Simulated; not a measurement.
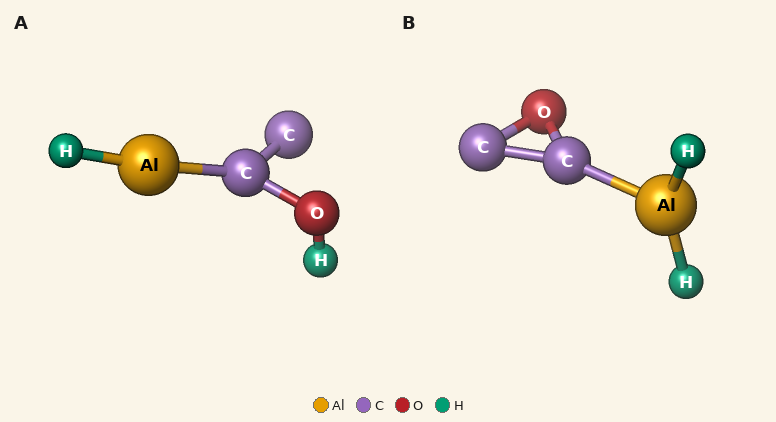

2 stationary structures of one formula. Charge +1, singlet. Geometries: PBE-D4/def2-SVP. Electronic energies: PBE-D4/def2-SVP, without zero-point energy. No frequency run is at hand to confirm each as a minimum.

**Which structure is the most stable?**

A is lowest (C1); B lies 12.0 kcal/mol above it.

Of two timed runs behind this (inputs of 6 atoms), the shorter took 10 s of wall time and the longer 17 s, on 2 threads of Arm Neoverse V1. The hosts were shared, and the program was a development build.
